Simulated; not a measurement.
**SiH5Cl: molecular dynamics (part 1 of 5)**

System: SiH5Cl.
Method: RKS PBE0-D4/def2-SVP.

It belongs to a series of runs on one base structure; here: dynamics from the highest image of the converged band. Figures and captions count atoms from 1; the log counts them from 0 in places.

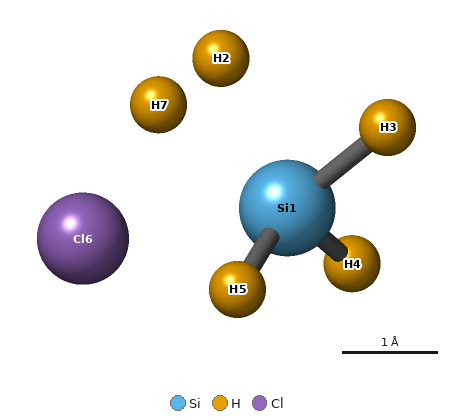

Fig. 1: The input geometry (ball-and-stick view, seen at a tilt; atoms are numbered from 1 in the order of the input). Bond lengths as drawn: H–Si 1.48 to 1.51 Å.

## Input file
```yaml
crystal:
  periodic: [false, false, false]
  atoms:
    - { symbol: Si, position_ang: [-0.211654, -3.0e-06, -0.041173] }
    - { symbol: H, position_ang: [0.076508, 1.0e-06, 1.666941] }
    - { symbol: H, position_ang: [1.295282, 0.0, -0.01657] }
    - { symbol: H, position_ang: [-0.572103, 1.292163, -0.673193] }
    - { symbol: H, position_ang: [-0.5721, -1.292162, -0.673196] }
    - { symbol: Cl, position_ang: [-2.436934, 1.0e-06, 1.042782] }
    - { symbol: H, position_ang: [-0.837699, 1.0e-06, 1.68361] }
basis:
  gaussian: { orbitals: def2-SVP }
hamiltonian:
  xc: pbe0
  dispersion: d4
md:
  timestep: 0.5
  n_steps: 200
  ensemble: nve
  temperature: 300.0
  initial_velocities: maxwell_boltzmann
  seed: 9979
```

Launch command:
```bash
dft run input.yaml --threads 1 --pin off --max-ram 2048MiB --backend cpu --events-out ev --progress --plain --runs-dir out
```

## What the program printed
```
Engine: dft, aarch64-unknown-linux-gnu
Functional definition: PBE0
  parameter a = 0.25
  parameter kappa = 0.804
  parameter beta = 0.06672455060314922
  exchange = (1 - a)*pbe_x(kappa = kappa, mu = beta*pi^2/3) + a*exact_x
  correlation = pbe_c(beta = beta)
622 factors; integrals over basis functions are off by at most 3.9e-4 eV
mean field evaluation 1: about -20465.2210 eV, gradient 1.2e1 eV
mean field evaluation 2: about -20465.2089 eV, gradient 1.2e1 eV
mean field evaluation 4: about -20465.6009 eV, gradient 2.2e-1 eV
mean field evaluation 8: about -20465.5993 eV, gradient 7.7e-3 eV
mean field -20465.59931256 eV, -752.0969026551 hartree, gradient 1.5e-5 eV, S^2 0.000000; 0 other end points of the search recorded, 0 dependent functions left out
the calculation of the forces begins
reference -20465.59933371 eV, -752.0969034325 hartree; 18, 18 occupied and 43, 43 virtual orbitals, 622 factors
md step     0: t =     0.00 fs  T =   300.0 K  F+E_penalty+E_count = -20465.69063991 eV  E_kin = 0.193890 eV  conserved = -20465.49674991 eV  (24 SCF iters)
these checks for a lower state are left out or cut short: starts, cluster_reference, orbital_swaps, neighbouring_geometries, increment
622 factors; integrals over basis functions are off by at most 4.8e-4 eV
mean field evaluation 16: about -20465.5939 eV, gradient 7.6e-1 eV
mean field -20465.59431666 eV, -752.0967190592 hartree, gradient 3.7e-5 eV, S^2 0.000000; 0 other end points of the search recorded, 0 dependent functions left out
the calculation of the forces begins
reference -20465.59433785 eV, -752.0967198379 hartree; 18, 18 occupied and 43, 43 virtual orbitals, 622 factors
md step     1: t =     0.50 fs  T =   292.7 K  F+E_penalty+E_count = -20465.68580385 eV  E_kin = 0.189172 eV  conserved = -20465.49663206 eV  (22 SCF iters)
[... from here on the SCF iterations and repeated set-up lines of each step are left out, up to the last step ...]
md step     2: t =     1.00 fs  T =   274.1 K  F+E_penalty+E_count = -20465.67360304 eV  E_kin = 0.177129 eV  conserved = -20465.49647359 eV  (22 SCF iters)
md step     3: t =     1.50 fs  T =   247.6 K  F+E_penalty+E_count = -20465.65635122 eV  E_kin = 0.160045 eV  conserved = -20465.49630587 eV  (22 SCF iters)
md step     4: t =     2.00 fs  T =   217.3 K  F+E_penalty+E_count = -20465.63658834 eV  E_kin = 0.140439 eV  conserved = -20465.49614896 eV  (22 SCF iters)
md step     5: t =     2.50 fs  T =   186.8 K  F+E_penalty+E_count = -20465.61673954 eV  E_kin = 0.120724 eV  conserved = -20465.49601554 eV  (20 SCF iters)
md step     6: t =     3.00 fs  T =   159.4 K  F+E_penalty+E_count = -20465.59890020 eV  E_kin = 0.102989 eV  conserved = -20465.49591119 eV  (20 SCF iters)
md step     7: t =     3.50 fs  T =   137.5 K  F+E_penalty+E_count = -20465.58472797 eV  E_kin = 0.088890 eV  conserved = -20465.49583766 eV  (20 SCF iters)
md step     8: t =     4.00 fs  T =   123.2 K  F+E_penalty+E_count = -20465.57539790 eV  E_kin = 0.079602 eV  conserved = -20465.49579560 eV  (21 SCF iters)
md step     9: t =     4.50 fs  T =   117.3 K  F+E_penalty+E_count = -20465.57158144 eV  E_kin = 0.075795 eV  conserved = -20465.49578614 eV  (21 SCF iters)
md step    10: t =     5.00 fs  T =   120.1 K  F+E_penalty+E_count = -20465.57342475 eV  E_kin = 0.077613 eV  conserved = -20465.49581184 eV  (20 SCF iters)
md step    11: t =     5.50 fs  T =   131.0 K  F+E_penalty+E_count = -20465.58051331 eV  E_kin = 0.084636 eV  conserved = -20465.49587701 eV  (21 SCF iters)
md step    12: t =     6.00 fs  T =   148.3 K  F+E_penalty+E_count = -20465.59181845 eV  E_kin = 0.095831 eV  conserved = -20465.49598733 eV  (22 SCF iters)
md step    13: t =     6.50 fs  T =   169.4 K  F+E_penalty+E_count = -20465.60563644 eV  E_kin = 0.109489 eV  conserved = -20465.49614757 eV  (22 SCF iters)
md step    14: t =     7.00 fs  T =   190.6 K  F+E_penalty+E_count = -20465.61955492 eV  E_kin = 0.123197 eV  conserved = -20465.49635783 eV  (22 SCF iters)
md step    15: t =     7.50 fs  T =   207.2 K  F+E_penalty+E_count = -20465.63051389 eV  E_kin = 0.133910 eV  conserved = -20465.49660424 eV  (22 SCF iters)
md step    16: t =     8.00 fs  T =   214.0 K  F+E_penalty+E_count = -20465.63511941 eV  E_kin = 0.138285 eV  conserved = -20465.49683452 eV  (22 SCF iters)
md step    17: t =     8.50 fs  T =   206.7 K  F+E_penalty+E_count = -20465.63052164 eV  E_kin = 0.133580 eV  conserved = -20465.49694167 eV  (22 SCF iters)
md step    18: t =     9.00 fs  T =   184.5 K  F+E_penalty+E_count = -20465.61602466 eV  E_kin = 0.119232 eV  conserved = -20465.49679250 eV  (22 SCF iters)
md step    19: t =     9.50 fs  T =   152.6 K  F+E_penalty+E_count = -20465.59494264 eV  E_kin = 0.098620 eV  conserved = -20465.49632268 eV  (22 SCF iters)
md step    20: t =    10.00 fs  T =   123.1 K  F+E_penalty+E_count = -20465.57523263 eV  E_kin = 0.079551 eV  conserved = -20465.49568188 eV  (22 SCF iters)
md step    21: t =    10.50 fs  T =   111.0 K  F+E_penalty+E_count = -20465.56696085 eV  E_kin = 0.071712 eV  conserved = -20465.49524916 eV  (21 SCF iters)
md step    22: t =    11.00 fs  T =   125.8 K  F+E_penalty+E_count = -20465.57666961 eV  E_kin = 0.081311 eV  conserved = -20465.49535893 eV  (23 SCF iters)
md step    23: t =    11.50 fs  T =   165.1 K  F+E_penalty+E_count = -20465.60264566 eV  E_kin = 0.106687 eV  conserved = -20465.49595884 eV  (21 SCF iters)
md step    24: t =    12.00 fs  T =   215.2 K  F+E_penalty+E_count = -20465.63571671 eV  E_kin = 0.139063 eV  conserved = -20465.49665360 eV  (22 SCF iters)
md step    25: t =    12.50 fs  T =   259.8 K  F+E_penalty+E_count = -20465.66496993 eV  E_kin = 0.167894 eV  conserved = -20465.49707602 eV  (22 SCF iters)
md step    26: t =    13.00 fs  T =   288.1 K  F+E_penalty+E_count = -20465.68329131 eV  E_kin = 0.186172 eV  conserved = -20465.49711968 eV  (22 SCF iters)
md step    27: t =    13.50 fs  T =   297.7 K  F+E_penalty+E_count = -20465.68927112 eV  E_kin = 0.192395 eV  conserved = -20465.49687575 eV  (22 SCF iters)
md step    28: t =    14.00 fs  T =   293.3 K  F+E_penalty+E_count = -20465.68606094 eV  E_kin = 0.189575 eV  conserved = -20465.49648639 eV  (22 SCF iters)
md step    29: t =    14.50 fs  T =   283.2 K  F+E_penalty+E_count = -20465.67915515 eV  E_kin = 0.183047 eV  conserved = -20465.49610772 eV  (22 SCF iters)
md step    30: t =    15.00 fs  T =   275.7 K  F+E_penalty+E_count = -20465.67404718 eV  E_kin = 0.178195 eV  conserved = -20465.49585186 eV  (22 SCF iters)
md step    31: t =    15.50 fs  T =   277.3 K  F+E_penalty+E_count = -20465.67489201 eV  E_kin = 0.179241 eV  conserved = -20465.49565124 eV  (22 SCF iters)
md step    32: t =    16.00 fs  T =   293.3 K  F+E_penalty+E_count = -20465.68502564 eV  E_kin = 0.189541 eV  conserved = -20465.49548414 eV  (22 SCF iters)
md step    33: t =    16.50 fs  T =   327.5 K  F+E_penalty+E_count = -20465.70705886 eV  E_kin = 0.211634 eV  conserved = -20465.49542446 eV  (22 SCF iters)
md step    34: t =    17.00 fs  T =   381.2 K  F+E_penalty+E_count = -20465.74189089 eV  E_kin = 0.246354 eV  conserved = -20465.49553719 eV  (22 SCF iters)
md step    35: t =    17.50 fs  T =   451.9 K  F+E_penalty+E_count = -20465.78786301 eV  E_kin = 0.292040 eV  conserved = -20465.49582320 eV  (22 SCF iters, 3 dispersion substeps)
md step    36: t =    18.00 fs  T =   533.8 K  F+E_penalty+E_count = -20465.84133089 eV  E_kin = 0.344979 eV  conserved = -20465.49635184 eV  (22 SCF iters, 3 dispersion substeps)
md step    37: t =    18.50 fs  T =   616.6 K  F+E_penalty+E_count = -20465.89571252 eV  E_kin = 0.398490 eV  conserved = -20465.49722235 eV  (22 SCF iters, 3 dispersion substeps)
md step    38: t =    19.00 fs  T =   681.6 K  F+E_penalty+E_count = -20465.93869002 eV  E_kin = 0.440532 eV  conserved = -20465.49815779 eV  (22 SCF iters, 3 dispersion substeps)
md step    39: t =    19.50 fs  T =   711.3 K  F+E_penalty+E_count = -20465.95812836 eV  E_kin = 0.459694 eV  conserved = -20465.49843396 eV  (22 SCF iters, 3 dispersion substeps)
md step    40: t =    20.00 fs  T =   706.2 K  F+E_penalty+E_count = -20465.95365378 eV  E_kin = 0.456399 eV  conserved = -20465.49725523 eV  (22 SCF iters, 3 dispersion substeps)
md step    41: t =    20.50 fs  T =   698.6 K  F+E_penalty+E_count = -20465.94648458 eV  E_kin = 0.451488 eV  conserved = -20465.49499697 eV  (22 SCF iters, 3 dispersion substeps)
md step    42: t =    21.00 fs  T =   738.8 K  F+E_penalty+E_count = -20465.97132322 eV  E_kin = 0.477464 eV  conserved = -20465.49385910 eV  (21 SCF iters, 3 dispersion substeps)
md step    43: t =    21.50 fs  T =   849.9 K  F+E_penalty+E_count = -20466.04464968 eV  E_kin = 0.549320 eV  conserved = -20465.49532947 eV  (22 SCF iters, 3 dispersion substeps)
md step    44: t =    22.00 fs  T =  1001.1 K  F+E_penalty+E_count = -20466.14482205 eV  E_kin = 0.647008 eV  conserved = -20465.49781417 eV  (22 SCF iters, 3 dispersion substeps)
md step    45: t =    22.50 fs  T =  1137.1 K  F+E_penalty+E_count = -20466.23396321 eV  E_kin = 0.734923 eV  conserved = -20465.49903998 eV  (22 SCF iters, 3 dispersion substeps)
md step    46: t =    23.00 fs  T =  1226.1 K  F+E_penalty+E_count = -20466.29102208 eV  E_kin = 0.792406 eV  conserved = -20465.49861572 eV  (22 SCF iters, 3 dispersion substeps)
md step    47: t =    23.50 fs  T =  1273.2 K  F+E_penalty+E_count = -20466.32027507 eV  E_kin = 0.822871 eV  conserved = -20465.49740370 eV  (22 SCF iters, 3 dispersion substeps)
md step    48: t =    24.00 fs  T =  1305.5 K  F+E_penalty+E_count = -20466.34002147 eV  E_kin = 0.843715 eV  conserved = -20465.49630662 eV  (22 SCF iters, 3 dispersion substeps)
md step    49: t =    24.50 fs  T =  1347.1 K  F+E_penalty+E_count = -20466.36618699 eV  E_kin = 0.870638 eV  conserved = -20465.49554870 eV  (22 SCF iters, 3 dispersion substeps)
md step    50: t =    25.00 fs  T =  1413.3 K  F+E_penalty+E_count = -20466.40849795 eV  E_kin = 0.913422 eV  conserved = -20465.49507585 eV  (21 SCF iters, 3 dispersion substeps)
md step    51: t =    25.50 fs  T =  1514.7 K  F+E_penalty+E_count = -20466.47405052 eV  E_kin = 0.978949 eV  conserved = -20465.49510129 eV  (21 SCF iters, 3 dispersion substeps)
md step    52: t =    26.00 fs  T =  1650.8 K  F+E_penalty+E_count = -20466.56253812 eV  E_kin = 1.066917 eV  conserved = -20465.49562086 eV  (21 SCF iters, 3 dispersion substeps)
md step    53: t =    26.50 fs  T =  1811.5 K  F+E_penalty+E_count = -20466.66736077 eV  E_kin = 1.170772 eV  conserved = -20465.49658859 eV  (21 SCF iters, 3 dispersion substeps)
md step    54: t =    27.00 fs  T =  1976.5 K  F+E_penalty+E_count = -20466.77560110 eV  E_kin = 1.277410 eV  conserved = -20465.49819132 eV  (21 SCF iters, 3 dispersion substeps)
md step    55: t =    27.50 fs  T =  2109.7 K  F+E_penalty+E_count = -20466.86321146 eV  E_kin = 1.363529 eV  conserved = -20465.49968211 eV  (21 SCF iters, 3 dispersion substeps)
md step    56: t =    28.00 fs  T =  2182.0 K  F+E_penalty+E_count = -20466.90983044 eV  E_kin = 1.410237 eV  conserved = -20465.49959318 eV  (21 SCF iters, 3 dispersion substeps)
md step    57: t =    28.50 fs  T =  2204.0 K  F+E_penalty+E_count = -20466.92144645 eV  E_kin = 1.424462 eV  conserved = -20465.49698473 eV  (21 SCF iters, 3 dispersion substeps)
md step    58: t =    29.00 fs  T =  2237.5 K  F+E_penalty+E_count = -20466.93998994 eV  E_kin = 1.446089 eV  conserved = -20465.49390072 eV  (22 SCF iters, 3 dispersion substeps)
md step    59: t =    29.50 fs  T =  2346.4 K  F+E_penalty+E_count = -20467.01066384 eV  E_kin = 1.516450 eV  conserved = -20465.49421378 eV  (21 SCF iters, 3 dispersion substeps)
md step    60: t =    30.00 fs  T =  2524.2 K  F+E_penalty+E_count = -20467.12899780 eV  E_kin = 1.631419 eV  conserved = -20465.49757927 eV  (22 SCF iters, 3 dispersion substeps)
md step    61: t =    30.50 fs  T =  2700.7 K  F+E_penalty+E_count = -20467.24546650 eV  E_kin = 1.745435 eV  conserved = -20465.50003185 eV  (22 SCF iters, 3 dispersion substeps)
md step    62: t =    31.00 fs  T =  2816.6 K  F+E_penalty+E_count = -20467.32032189 eV  E_kin = 1.820390 eV  conserved = -20465.49993193 eV  (22 SCF iters, 3 dispersion substeps)
md step    63: t =    31.50 fs  T =  2866.4 K  F+E_penalty+E_count = -20467.35095435 eV  E_kin = 1.852565 eV  conserved = -20465.49838959 eV  (22 SCF iters, 3 dispersion substeps)
md step    64: t =    32.00 fs  T =  2881.6 K  F+E_penalty+E_count = -20467.35919139 eV  E_kin = 1.862376 eV  conserved = -20465.49681516 eV  (22 SCF iters, 3 dispersion substeps)
md step    65: t =    32.50 fs  T =  2898.1 K  F+E_penalty+E_count = -20467.36890623 eV  E_kin = 1.873060 eV  conserved = -20465.49584605 eV  (22 SCF iters, 3 dispersion substeps)
md step    66: t =    33.00 fs  T =  2937.3 K  F+E_penalty+E_count = -20467.39378398 eV  E_kin = 1.898398 eV  conserved = -20465.49538625 eV  (22 SCF iters, 3 dispersion substeps)
md step    67: t =    33.50 fs  T =  3009.1 K  F+E_penalty+E_count = -20467.44025272 eV  E_kin = 1.944754 eV  conserved = -20465.49549838 eV  (21 SCF iters, 3 dispersion substeps)
md step    68: t =    34.00 fs  T =  3111.2 K  F+E_penalty+E_count = -20467.50691866 eV  E_kin = 2.010756 eV  conserved = -20465.49616277 eV  (22 SCF iters, 3 dispersion substeps)
md step    69: t =    34.50 fs  T =  3229.9 K  F+E_penalty+E_count = -20467.58491892 eV  E_kin = 2.087503 eV  conserved = -20465.49741619 eV  (22 SCF iters, 3 dispersion substeps)
md step    70: t =    35.00 fs  T =  3337.1 K  F+E_penalty+E_count = -20467.65596470 eV  E_kin = 2.156775 eV  conserved = -20465.49918994 eV  (22 SCF iters, 3 dispersion substeps)
md step    71: t =    35.50 fs  T =  3393.1 K  F+E_penalty+E_count = -20467.69345895 eV  E_kin = 2.192971 eV  conserved = -20465.50048824 eV  (22 SCF iters, 3 dispersion substeps)
md step    72: t =    36.00 fs  T =  3374.6 K  F+E_penalty+E_count = -20467.68073764 eV  E_kin = 2.180984 eV  conserved = -20465.49975396 eV  (22 SCF iters, 3 dispersion substeps)
md step    73: t =    36.50 fs  T =  3306.4 K  F+E_penalty+E_count = -20467.63349740 eV  E_kin = 2.136940 eV  conserved = -20465.49655700 eV  (22 SCF iters, 3 dispersion substeps)
md step    74: t =    37.00 fs  T =  3260.9 K  F+E_penalty+E_count = -20467.60139069 eV  E_kin = 2.107493 eV  conserved = -20465.49389789 eV  (21 SCF iters, 3 dispersion substeps)
md step    75: t =    37.50 fs  T =  3292.1 K  F+E_penalty+E_count = -20467.62296593 eV  E_kin = 2.127714 eV  conserved = -20465.49525217 eV  (21 SCF iters, 3 dispersion substeps)
md step    76: t =    38.00 fs  T =  3373.0 K  F+E_penalty+E_count = -20467.67880308 eV  E_kin = 2.179991 eV  conserved = -20465.49881237 eV  (21 SCF iters, 3 dispersion substeps)
md step    77: t =    38.50 fs  T =  3427.1 K  F+E_penalty+E_count = -20467.71556123 eV  E_kin = 2.214934 eV  conserved = -20465.50062682 eV  (21 SCF iters, 3 dispersion substeps)
md step    78: t =    39.00 fs  T =  3407.1 K  F+E_penalty+E_count = -20467.70197683 eV  E_kin = 2.202031 eV  conserved = -20465.49994549 eV  (21 SCF iters, 3 dispersion substeps)
md step    79: t =    39.50 fs  T =  3320.6 K  F+E_penalty+E_count = -20467.64432328 eV  E_kin = 2.146129 eV  conserved = -20465.49819414 eV  (21 SCF iters, 3 dispersion substeps)
md step    80: t =    40.00 fs  T =  3204.9 K  F+E_penalty+E_count = -20467.56795260 eV  E_kin = 2.071301 eV  conserved = -20465.49665115 eV  (21 SCF iters, 3 dispersion substeps)
md step    81: t =    40.50 fs  T =  3095.1 K  F+E_penalty+E_count = -20467.49608097 eV  E_kin = 2.000357 eV  conserved = -20465.49572373 eV  (25 SCF iters, 3 dispersion substeps)
md step    82: t =    41.00 fs  T =  3012.1 K  F+E_penalty+E_count = -20467.44210421 eV  E_kin = 1.946739 eV  conserved = -20465.49536499 eV  (25 SCF iters, 3 dispersion substeps)
md step    83: t =    41.50 fs  T =  2964.3 K  F+E_penalty+E_count = -20467.41145902 eV  E_kin = 1.915831 eV  conserved = -20465.49562776 eV  (25 SCF iters, 3 dispersion substeps)
md step    84: t =    42.00 fs  T =  2946.2 K  F+E_penalty+E_count = -20467.40058564 eV  E_kin = 1.904103 eV  conserved = -20465.49648283 eV  (21 SCF iters, 3 dispersion substeps)
md step    85: t =    42.50 fs  T =  2938.8 K  F+E_penalty+E_count = -20467.39732399 eV  E_kin = 1.899352 eV  conserved = -20465.49797152 eV  (25 SCF iters, 3 dispersion substeps)
md step    86: t =    43.00 fs  T =  2908.3 K  F+E_penalty+E_count = -20467.37928976 eV  E_kin = 1.879645 eV  conserved = -20465.49964503 eV  (25 SCF iters, 3 dispersion substeps)
md step    87: t =    43.50 fs  T =  2819.8 K  F+E_penalty+E_count = -20467.32262182 eV  E_kin = 1.822422 eV  conserved = -20465.50019952 eV  (24 SCF iters, 3 dispersion substeps)
md step    88: t =    44.00 fs  T =  2669.2 K  F+E_penalty+E_count = -20467.22332562 eV  E_kin = 1.725105 eV  conserved = -20465.49822111 eV  (25 SCF iters, 3 dispersion substeps)
md step    89: t =    44.50 fs  T =  2507.6 K  F+E_penalty+E_count = -20467.11525668 eV  E_kin = 1.620663 eV  conserved = -20465.49459408 eV  (25 SCF iters, 3 dispersion substeps)
md step    90: t =    45.00 fs  T =  2412.9 K  F+E_penalty+E_count = -20467.05280690 eV  E_kin = 1.559459 eV  conserved = -20465.49334819 eV  (25 SCF iters, 3 dispersion substeps)
md step    91: t =    45.50 fs  T =  2410.4 K  F+E_penalty+E_count = -20467.05398274 eV  E_kin = 1.557872 eV  conserved = -20465.49611052 eV  (25 SCF iters, 3 dispersion substeps)
md step    92: t =    46.00 fs  T =  2443.9 K  F+E_penalty+E_count = -20467.07878484 eV  E_kin = 1.579517 eV  conserved = -20465.49926782 eV  (24 SCF iters, 3 dispersion substeps)
md step    93: t =    46.50 fs  T =  2441.8 K  F+E_penalty+E_count = -20467.07802235 eV  E_kin = 1.578105 eV  conserved = -20465.49991757 eV  (24 SCF iters, 3 dispersion substeps)
md step    94: t =    47.00 fs  T =  2380.7 K  F+E_penalty+E_count = -20467.03720812 eV  E_kin = 1.538629 eV  conserved = -20465.49857919 eV  (24 SCF iters, 3 dispersion substeps)
md step    95: t =    47.50 fs  T =  2284.8 K  F+E_penalty+E_count = -20466.97344455 eV  E_kin = 1.476652 eV  conserved = -20465.49679246 eV  (25 SCF iters, 3 dispersion substeps)
md step    96: t =    48.00 fs  T =  2193.6 K  F+E_penalty+E_count = -20466.91318599 eV  E_kin = 1.417699 eV  conserved = -20465.49548652 eV  (25 SCF iters, 3 dispersion substeps)
md step    97: t =    48.50 fs  T =  2137.2 K  F+E_penalty+E_count = -20466.87612767 eV  E_kin = 1.381299 eV  conserved = -20465.49482913 eV  (25 SCF iters, 3 dispersion substeps)
md step    98: t =    49.00 fs  T =  2131.1 K  F+E_penalty+E_count = -20466.87214280 eV  E_kin = 1.377304 eV  conserved = -20465.49483836 eV  (25 SCF iters, 3 dispersion substeps)
md step    99: t =    49.50 fs  T =  2175.0 K  F+E_penalty+E_count = -20466.90120301 eV  E_kin = 1.405684 eV  conserved = -20465.49551951 eV  (25 SCF iters, 3 dispersion substeps)
md step   100: t =    50.00 fs  T =  2253.3 K  F+E_penalty+E_count = -20466.95315589 eV  E_kin = 1.456291 eV  conserved = -20465.49686532 eV  (25 SCF iters, 3 dispersion substeps)
md step   101: t =    50.50 fs  T =  2334.7 K  F+E_penalty+E_count = -20467.00760491 eV  E_kin = 1.508919 eV  conserved = -20465.49868621 eV  (21 SCF iters, 3 dispersion substeps)
md step   102: t =    51.00 fs  T =  2378.9 K  F+E_penalty+E_count = -20467.03755049 eV  E_kin = 1.537505 eV  conserved = -20465.50004564 eV  (24 SCF iters, 3 dispersion substeps)
md step   103: t =    51.50 fs  T =  2361.5 K  F+E_penalty+E_count = -20467.02565054 eV  E_kin = 1.526254 eV  conserved = -20465.49939646 eV  (24 SCF iters, 3 dispersion substeps)
md step   104: t =    52.00 fs  T =  2305.8 K  F+E_penalty+E_count = -20466.98646244 eV  E_kin = 1.490246 eV  conserved = -20465.49621628 eV  (24 SCF iters, 3 dispersion substeps)
md step   105: t =    52.50 fs  T =  2284.0 K  F+E_penalty+E_count = -20466.96958137 eV  E_kin = 1.476157 eV  conserved = -20465.49342430 eV  (25 SCF iters, 3 dispersion substeps)
md step   106: t =    53.00 fs  T =  2353.1 K  F+E_penalty+E_count = -20467.01546377 eV  E_kin = 1.520804 eV  conserved = -20465.49466011 eV  (24 SCF iters, 3 dispersion substeps)
md step   107: t =    53.50 fs  T =  2488.0 K  F+E_penalty+E_count = -20467.10630165 eV  E_kin = 1.608026 eV  conserved = -20465.49827593 eV  (24 SCF iters, 3 dispersion substeps)
md step   108: t =    54.00 fs  T =  2611.3 K  F+E_penalty+E_count = -20467.18789498 eV  E_kin = 1.687677 eV  conserved = -20465.50021788 eV  (24 SCF iters, 3 dispersion substeps)
```

The PBE0-D4/def2-SVP dynamics run behind this (7 atoms in its input) took 3.6 min (wall time) on one thread of Arm Neoverse V2, with a peak memory of 0.11 GiB. The host was shared with other jobs. The program was a development build.
